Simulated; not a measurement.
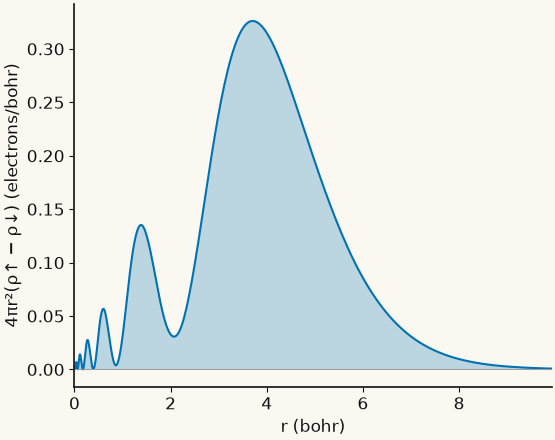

The radium ion Ra⁺ in the configuration [Rn] 7s1 (high spin). Level of theory: scalar-relativistic Kohn-Sham, LB94 model potential, spin-polarised, spherical densities, finite nucleus. Computed with the in-house radial solver.

The plot shows the radial spin density.

**Describe it and give its main numbers.**

The curve integrates to 1 unpaired electron, held by 7s (+1). Its largest value, 0.326 electrons/bohr, lies near r = 3.7 bohr. Regions of the opposite sign are negligible.

The run behind this took 13 s (wall time) on one thread (processor not recorded).
